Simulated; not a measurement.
## CH6AlN: molecular dynamics (part 1 of 3)

- system: CH6AlN
- method: RKS PBE0/def2-SVP

It belongs to a series of runs on one base structure; here: dynamics from the highest image of the converged band.

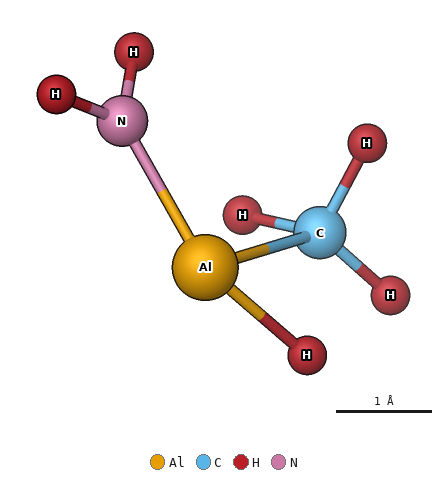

Fig. 1: The input geometry (ball-and-stick view, seen at a tilt). Sticks mark near contacts.

The input
```yaml
crystal:
  periodic: [false, false, false]
  atoms:
    - { symbol: Al, position_ang: [0.453288, 0.564026, -0.625402] }
    - { symbol: C, position_ang: [0.961068, -0.013071, 1.458388] }
    - { symbol: H, position_ang: [0.118738, 0.462973, 1.992183] }
    - { symbol: H, position_ang: [0.826391, -1.107371, 1.384481] }
    - { symbol: H, position_ang: [1.888281, 0.190098, 2.013022] }
    - { symbol: H, position_ang: [1.772435, 0.838067, 0.197133] }
    - { symbol: "N", position_ang: [-1.166736, -0.155392, -0.64086] }
    - { symbol: H, position_ang: [-1.590982, -0.646998, 0.139949] }
    - { symbol: H, position_ang: [-1.797783, -0.132332, -1.432894] }
basis:
  gaussian: { orbitals: def2-SVP }
hamiltonian:
  xc: pbe0
md:
  timestep: 0.5
  n_steps: 200
  ensemble: nve
  temperature: 100.0
  initial_velocities: maxwell_boltzmann
  seed: 8297
```

Hardware: 1 thread of Arm Neoverse V1, 24 GiB of memory available, shared host.

Command:
```bash
dft run input.yaml --threads 1 --pin off --max-ram 2048MiB --backend cpu --events-out ev --progress --plain --runs-dir out
```

Output
```
Engine: dft, aarch64-unknown-linux-gnu
Functional definition: PBE0
  parameter a = 0.25
  parameter kappa = 0.804
  parameter beta = 0.06672455060314922
  exchange = (1 - a)*pbe_x(kappa = kappa, mu = beta*pi^2/3) + a*exact_x
  correlation = pbe_c(beta = beta)
820 factors; integrals over basis functions are off by at most 3.5e-4 eV
mean field evaluation 1: about -9196.7480 eV, gradient 7.0e1 eV
mean field evaluation 2: about -9169.9622 eV, gradient 1.1e2 eV
mean field evaluation 4: about -9209.0177 eV, gradient 5.1e0 eV
mean field evaluation 8: about -9209.0874 eV, gradient 3.6e-1 eV
mean field evaluation 16: about -9209.0878 eV, gradient 3.2e-5 eV
mean field -9209.08776405 eV, -338.4277331851 hartree, gradient 3.2e-5 eV, S^2 0.000000; 0 other end points of the search recorded, 0 dependent functions left out
the calculation of the forces begins
reference -9209.08779101 eV, -338.4277341756 hartree; 16, 16 occupied and 60, 60 virtual orbitals, 820 factors
md step     0: t =     0.00 fs  T =   100.0 K  F+E_penalty+E_count = -9209.08776405 eV  E_kin = 0.090482 eV  conserved = -9208.99728205 eV  (25 SCF iters)
these checks for a lower state are left out or cut short: starts, cluster_reference, orbital_swaps, neighbouring_geometries, increment
820 factors; integrals over basis functions are off by at most 3.6e-4 eV
mean field -9209.08586724 eV, -338.4276634784 hartree, gradient 1.9e-5 eV, S^2 0.000000; 0 other end points of the search recorded, 0 dependent functions left out
the calculation of the forces begins
reference -9209.08589420 eV, -338.4276644691 hartree; 16, 16 occupied and 60, 60 virtual orbitals, 820 factors
md step     1: t =     0.50 fs  T =    97.9 K  F+E_penalty+E_count = -9209.08586724 eV  E_kin = 0.088627 eV  conserved = -9208.99724070 eV  (25 SCF iters)
[... from here on the SCF iterations and repeated set-up lines of each step are left out, up to the last step ...]
md step     2: t =     1.00 fs  T =    92.5 K  F+E_penalty+E_count = -9209.08081961 eV  E_kin = 0.083684 eV  conserved = -9208.99713600 eV  (25 SCF iters)
md step     3: t =     1.50 fs  T =    85.4 K  F+E_penalty+E_count = -9209.07425726 eV  E_kin = 0.077246 eV  conserved = -9208.99701099 eV  (25 SCF iters)
md step     4: t =     2.00 fs  T =    78.7 K  F+E_penalty+E_count = -9209.06814171 eV  E_kin = 0.071229 eV  conserved = -9208.99691264 eV  (25 SCF iters)
md step     5: t =     2.50 fs  T =    74.2 K  F+E_penalty+E_count = -9209.06402089 eV  E_kin = 0.067145 eV  conserved = -9208.99687558 eV  (25 SCF iters)
md step     6: t =     3.00 fs  T =    72.5 K  F+E_penalty+E_count = -9209.06248246 eV  E_kin = 0.065571 eV  conserved = -9208.99691107 eV  (25 SCF iters)
md step     7: t =     3.50 fs  T =    72.9 K  F+E_penalty+E_count = -9209.06297675 eV  E_kin = 0.065973 eV  conserved = -9208.99700334 eV  (25 SCF iters)
md step     8: t =     4.00 fs  T =    74.0 K  F+E_penalty+E_count = -9209.06406722 eV  E_kin = 0.066953 eV  conserved = -9208.99711434 eV  (25 SCF iters)
md step     9: t =     4.50 fs  T =    73.9 K  F+E_penalty+E_count = -9209.06403008 eV  E_kin = 0.066834 eV  conserved = -9208.99719657 eV  (25 SCF iters)
md step    10: t =     5.00 fs  T =    71.2 K  F+E_penalty+E_count = -9209.06159645 eV  E_kin = 0.064385 eV  conserved = -9208.99721155 eV  (25 SCF iters)
md step    11: t =     5.50 fs  T =    65.6 K  F+E_penalty+E_count = -9209.05654478 eV  E_kin = 0.059396 eV  conserved = -9208.99714844 eV  (25 SCF iters)
md step    12: t =     6.00 fs  T =    58.4 K  F+E_penalty+E_count = -9209.04985843 eV  E_kin = 0.052825 eV  conserved = -9208.99703330 eV  (25 SCF iters)
md step    13: t =     6.50 fs  T =    51.3 K  F+E_penalty+E_count = -9209.04331597 eV  E_kin = 0.046396 eV  conserved = -9208.99691981 eV  (25 SCF iters)
md step    14: t =     7.00 fs  T =    46.2 K  F+E_penalty+E_count = -9209.03866717 eV  E_kin = 0.041806 eV  conserved = -9208.99686150 eV  (25 SCF iters)
md step    15: t =     7.50 fs  T =    44.1 K  F+E_penalty+E_count = -9209.03681681 eV  E_kin = 0.039935 eV  conserved = -9208.99688141 eV  (22 SCF iters)
md step    16: t =     8.00 fs  T =    44.8 K  F+E_penalty+E_count = -9209.03746998 eV  E_kin = 0.040509 eV  conserved = -9208.99696092 eV  (26 SCF iters)
md step    17: t =     8.50 fs  T =    46.8 K  F+E_penalty+E_count = -9209.03940676 eV  E_kin = 0.042351 eV  conserved = -9208.99705529 eV  (26 SCF iters)
md step    18: t =     9.00 fs  T =    48.7 K  F+E_penalty+E_count = -9209.04115997 eV  E_kin = 0.044038 eV  conserved = -9208.99712184 eV  (26 SCF iters)
md step    19: t =     9.50 fs  T =    49.2 K  F+E_penalty+E_count = -9209.04167567 eV  E_kin = 0.044536 eV  conserved = -9208.99713987 eV  (25 SCF iters)
md step    20: t =    10.00 fs  T =    48.1 K  F+E_penalty+E_count = -9209.04064826 eV  E_kin = 0.043535 eV  conserved = -9208.99711327 eV  (26 SCF iters)
md step    21: t =    10.50 fs  T =    45.8 K  F+E_penalty+E_count = -9209.03847640 eV  E_kin = 0.041415 eV  conserved = -9208.99706098 eV  (26 SCF iters)
md step    22: t =    11.00 fs  T =    43.1 K  F+E_penalty+E_count = -9209.03597366 eV  E_kin = 0.038968 eV  conserved = -9208.99700572 eV  (23 SCF iters)
md step    23: t =    11.50 fs  T =    40.9 K  F+E_penalty+E_count = -9209.03400850 eV  E_kin = 0.037042 eV  conserved = -9208.99696637 eV  (23 SCF iters)
md step    24: t =    12.00 fs  T =    40.1 K  F+E_penalty+E_count = -9209.03319779 eV  E_kin = 0.036243 eV  conserved = -9208.99695497 eV  (23 SCF iters)
md step    25: t =    12.50 fs  T =    40.6 K  F+E_penalty+E_count = -9209.03371695 eV  E_kin = 0.036743 eV  conserved = -9208.99697402 eV  (23 SCF iters)
md step    26: t =    13.00 fs  T =    42.3 K  F+E_penalty+E_count = -9209.03526560 eV  E_kin = 0.038251 eV  conserved = -9208.99701483 eV  (23 SCF iters)
md step    27: t =    13.50 fs  T =    44.4 K  F+E_penalty+E_count = -9209.03721334 eV  E_kin = 0.040155 eV  conserved = -9208.99705799 eV  (24 SCF iters)
md step    28: t =    14.00 fs  T =    46.2 K  F+E_penalty+E_count = -9209.03890881 eV  E_kin = 0.041829 eV  conserved = -9208.99707961 eV  (24 SCF iters)
md step    29: t =    14.50 fs  T =    47.5 K  F+E_penalty+E_count = -9209.04004558 eV  E_kin = 0.042982 eV  conserved = -9208.99706379 eV  (24 SCF iters)
md step    30: t =    15.00 fs  T =    48.5 K  F+E_penalty+E_count = -9209.04089271 eV  E_kin = 0.043878 eV  conserved = -9208.99701507 eV  (25 SCF iters)
md step    31: t =    15.50 fs  T =    50.0 K  F+E_penalty+E_count = -9209.04221372 eV  E_kin = 0.045255 eV  conserved = -9208.99695893 eV  (25 SCF iters)
md step    32: t =    16.00 fs  T =    53.0 K  F+E_penalty+E_count = -9209.04487547 eV  E_kin = 0.047949 eV  conserved = -9208.99692605 eV  (23 SCF iters)
md step    33: t =    16.50 fs  T =    58.0 K  F+E_penalty+E_count = -9209.04938796 eV  E_kin = 0.052458 eV  conserved = -9208.99692963 eV  (25 SCF iters)
md step    34: t =    17.00 fs  T =    64.9 K  F+E_penalty+E_count = -9209.05570878 eV  E_kin = 0.058754 eV  conserved = -9208.99695486 eV  (25 SCF iters)
md step    35: t =    17.50 fs  T =    73.5 K  F+E_penalty+E_count = -9209.06346577 eV  E_kin = 0.066496 eV  conserved = -9208.99696984 eV  (25 SCF iters)
md step    36: t =    18.00 fs  T =    83.4 K  F+E_penalty+E_count = -9209.07243655 eV  E_kin = 0.075489 eV  conserved = -9208.99694804 eV  (25 SCF iters)
md step    37: t =    18.50 fs  T =    95.1 K  F+E_penalty+E_count = -9209.08295378 eV  E_kin = 0.086070 eV  conserved = -9208.99688414 eV  (25 SCF iters)
md step    38: t =    19.00 fs  T =   109.6 K  F+E_penalty+E_count = -9209.09600141 eV  E_kin = 0.099210 eV  conserved = -9208.99679178 eV  (25 SCF iters)
md step    39: t =    19.50 fs  T =   128.6 K  F+E_penalty+E_count = -9209.11301624 eV  E_kin = 0.116325 eV  conserved = -9208.99669114 eV  (25 SCF iters)
md step    40: t =    20.00 fs  T =   153.6 K  F+E_penalty+E_count = -9209.13558330 eV  E_kin = 0.138988 eV  conserved = -9208.99659502 eV  (26 SCF iters)
md step    41: t =    20.50 fs  T =   186.5 K  F+E_penalty+E_count = -9209.16523665 eV  E_kin = 0.168735 eV  conserved = -9208.99650190 eV  (25 SCF iters)
md step    42: t =    21.00 fs  T =   228.9 K  F+E_penalty+E_count = -9209.20348067 eV  E_kin = 0.207084 eV  conserved = -9208.99639716 eV  (25 SCF iters)
md step    43: t =    21.50 fs  T =   282.7 K  F+E_penalty+E_count = -9209.25202281 eV  E_kin = 0.255763 eV  conserved = -9208.99626004 eV  (24 SCF iters)
md step    44: t =    22.00 fs  T =   350.4 K  F+E_penalty+E_count = -9209.31311448 eV  E_kin = 0.317039 eV  conserved = -9208.99607551 eV  (24 SCF iters)
md step    45: t =    22.50 fs  T =   435.4 K  F+E_penalty+E_count = -9209.38982112 eV  E_kin = 0.393968 eV  conserved = -9208.99585273 eV  (24 SCF iters)
md step    46: t =    23.00 fs  T =   541.9 K  F+E_penalty+E_count = -9209.48594423 eV  E_kin = 0.490288 eV  conserved = -9208.99565643 eV  (24 SCF iters)
md step    47: t =    23.50 fs  T =   673.6 K  F+E_penalty+E_count = -9209.60513746 eV  E_kin = 0.609479 eV  conserved = -9208.99565873 eV  (23 SCF iters)
md step    48: t =    24.00 fs  T =   831.4 K  F+E_penalty+E_count = -9209.74849172 eV  E_kin = 0.752285 eV  conserved = -9208.99620710 eV  (23 SCF iters)
md step    49: t =    24.50 fs  T =  1007.8 K  F+E_penalty+E_count = -9209.90970266 eV  E_kin = 0.911841 eV  conserved = -9208.99786121 eV  (23 SCF iters)
md step    50: t =    25.00 fs  T =  1178.5 K  F+E_penalty+E_count = -9210.06755052 eV  E_kin = 1.066302 eV  conserved = -9209.00124896 eV  (23 SCF iters)
md step    51: t =    25.50 fs  T =  1295.2 K  F+E_penalty+E_count = -9210.17837425 eV  E_kin = 1.171950 eV  conserved = -9209.00642425 eV  (24 SCF iters)
md step    52: t =    26.00 fs  T =  1290.1 K  F+E_penalty+E_count = -9210.17868502 eV  E_kin = 1.167280 eV  conserved = -9209.01140515 eV  (24 SCF iters)
md step    53: t =    26.50 fs  T =  1114.0 K  F+E_penalty+E_count = -9210.01873842 eV  E_kin = 1.007929 eV  conserved = -9209.01080953 eV  (24 SCF iters)
md step    54: t =    27.00 fs  T =   818.2 K  F+E_penalty+E_count = -9209.73994304 eV  E_kin = 0.740365 eV  conserved = -9208.99957811 eV  (24 SCF iters)
md step    55: t =    27.50 fs  T =   601.9 K  F+E_penalty+E_count = -9209.52995950 eV  E_kin = 0.544652 eV  conserved = -9208.98530732 eV  (24 SCF iters)
md step    56: t =    28.00 fs  T =   675.7 K  F+E_penalty+E_count = -9209.59759672 eV  E_kin = 0.611407 eV  conserved = -9208.98618966 eV  (23 SCF iters)
md step    57: t =    28.50 fs  T =  1026.9 K  F+E_penalty+E_count = -9209.93020555 eV  E_kin = 0.929149 eV  conserved = -9209.00105691 eV  (24 SCF iters)
md step    58: t =    29.00 fs  T =  1433.5 K  F+E_penalty+E_count = -9210.30871864 eV  E_kin = 1.297059 eV  conserved = -9209.01166008 eV  (23 SCF iters)
md step    59: t =    29.50 fs  T =  1703.4 K  F+E_penalty+E_count = -9210.55322626 eV  E_kin = 1.541288 eV  conserved = -9209.01193808 eV  (23 SCF iters)
md step    60: t =    30.00 fs  T =  1791.6 K  F+E_penalty+E_count = -9210.62842940 eV  E_kin = 1.621111 eV  conserved = -9209.00731808 eV  (24 SCF iters)
md step    61: t =    30.50 fs  T =  1745.3 K  F+E_penalty+E_count = -9210.58185400 eV  E_kin = 1.579144 eV  conserved = -9209.00270975 eV  (24 SCF iters)
md step    62: t =    31.00 fs  T =  1627.2 K  F+E_penalty+E_count = -9210.47197948 eV  E_kin = 1.472325 eV  conserved = -9208.99965407 eV  (25 SCF iters)
md step    63: t =    31.50 fs  T =  1483.7 K  F+E_penalty+E_count = -9210.34046701 eV  E_kin = 1.342511 eV  conserved = -9208.99795624 eV  (24 SCF iters)
md step    64: t =    32.00 fs  T =  1342.2 K  F+E_penalty+E_count = -9210.21147583 eV  E_kin = 1.214420 eV  conserved = -9208.99705554 eV  (23 SCF iters)
md step    65: t =    32.50 fs  T =  1217.7 K  F+E_penalty+E_count = -9210.09830203 eV  E_kin = 1.101777 eV  conserved = -9208.99652526 eV  (24 SCF iters)
md step    66: t =    33.00 fs  T =  1119.5 K  F+E_penalty+E_count = -9210.00907166 eV  E_kin = 1.012932 eV  conserved = -9208.99613944 eV  (24 SCF iters)
md step    67: t =    33.50 fs  T =  1054.4 K  F+E_penalty+E_count = -9209.94986401 eV  E_kin = 0.954046 eV  conserved = -9208.99581820 eV  (23 SCF iters)
md step    68: t =    34.00 fs  T =  1028.1 K  F+E_penalty+E_count = -9209.92581029 eV  E_kin = 0.930250 eV  conserved = -9208.99556020 eV  (23 SCF iters)
md step    69: t =    34.50 fs  T =  1045.2 K  F+E_penalty+E_count = -9209.94106634 eV  E_kin = 0.945673 eV  conserved = -9208.99539332 eV  (24 SCF iters)
md step    70: t =    35.00 fs  T =  1108.5 K  F+E_penalty+E_count = -9209.99836776 eV  E_kin = 1.003017 eV  conserved = -9208.99535072 eV  (24 SCF iters)
md step    71: t =    35.50 fs  T =  1219.1 K  F+E_penalty+E_count = -9210.09852107 eV  E_kin = 1.103044 eV  conserved = -9208.99547723 eV  (24 SCF iters)
md step    72: t =    36.00 fs  T =  1374.7 K  F+E_penalty+E_count = -9210.23974263 eV  E_kin = 1.243877 eV  conserved = -9208.99586567 eV  (24 SCF iters)
md step    73: t =    36.50 fs  T =  1569.0 K  F+E_penalty+E_count = -9210.41633967 eV  E_kin = 1.419629 eV  conserved = -9208.99671103 eV  (24 SCF iters)
md step    74: t =    37.00 fs  T =  1787.8 K  F+E_penalty+E_count = -9210.61599332 eV  E_kin = 1.617631 eV  conserved = -9208.99836261 eV  (24 SCF iters)
md step    75: t =    37.50 fs  T =  2004.5 K  F+E_penalty+E_count = -9210.81506079 eV  E_kin = 1.813752 eV  conserved = -9209.00130892 eV  (24 SCF iters)
md step    76: t =    38.00 fs  T =  2173.6 K  F+E_penalty+E_count = -9210.97262371 eV  E_kin = 1.966760 eV  conserved = -9209.00586386 eV  (24 SCF iters)
md step    77: t =    38.50 fs  T =  2229.9 K  F+E_penalty+E_count = -9211.02876683 eV  E_kin = 2.017657 eV  conserved = -9209.01110979 eV  (24 SCF iters)
md step    78: t =    39.00 fs  T =  2111.1 K  F+E_penalty+E_count = -9210.92314290 eV  E_kin = 1.910124 eV  conserved = -9209.01301861 eV  (24 SCF iters)
md step    79: t =    39.50 fs  T =  1825.4 K  F+E_penalty+E_count = -9210.65676007 eV  E_kin = 1.651670 eV  conserved = -9209.00508998 eV  (24 SCF iters)
md step    80: t =    40.00 fs  T =  1530.7 K  F+E_penalty+E_count = -9210.37385361 eV  E_kin = 1.385024 eV  conserved = -9208.98882983 eV  (23 SCF iters)
md step    81: t =    40.50 fs  T =  1473.6 K  F+E_penalty+E_count = -9210.31590966 eV  E_kin = 1.333299 eV  conserved = -9208.98261089 eV  (23 SCF iters)
md step    82: t =    41.00 fs  T =  1738.2 K  F+E_penalty+E_count = -9210.56865026 eV  E_kin = 1.572741 eV  conserved = -9208.99590945 eV  (23 SCF iters)
md step    83: t =    41.50 fs  T =  2135.3 K  F+E_penalty+E_count = -9210.94319342 eV  E_kin = 1.932046 eV  conserved = -9209.01114711 eV  (24 SCF iters)
md step    84: t =    42.00 fs  T =  2418.6 K  F+E_penalty+E_count = -9211.20339014 eV  E_kin = 2.188430 eV  conserved = -9209.01496054 eV  (25 SCF iters)
md step    85: t =    42.50 fs  T =  2489.5 K  F+E_penalty+E_count = -9211.26324316 eV  E_kin = 2.252531 eV  conserved = -9209.01071245 eV  (24 SCF iters)
md step    86: t =    43.00 fs  T =  2383.8 K  F+E_penalty+E_count = -9211.16176270 eV  E_kin = 2.156868 eV  conserved = -9209.00489453 eV  (24 SCF iters)
md step    87: t =    43.50 fs  T =  2180.6 K  F+E_penalty+E_count = -9210.97346956 eV  E_kin = 1.973013 eV  conserved = -9209.00045699 eV  (24 SCF iters)
md step    88: t =    44.00 fs  T =  1947.8 K  F+E_penalty+E_count = -9210.76021800 eV  E_kin = 1.762445 eV  conserved = -9208.99777257 eV  (24 SCF iters)
md step    89: t =    44.50 fs  T =  1729.4 K  F+E_penalty+E_count = -9210.56118362 eV  E_kin = 1.564820 eV  conserved = -9208.99636406 eV  (23 SCF iters)
```

Timing: the PBE0/def2-SVP dynamics run behind this (9 atoms in its input) took 7.2 min (wall time) on one thread of Arm Neoverse V1. The machine was shared, so the time is rough. The program was a development build.
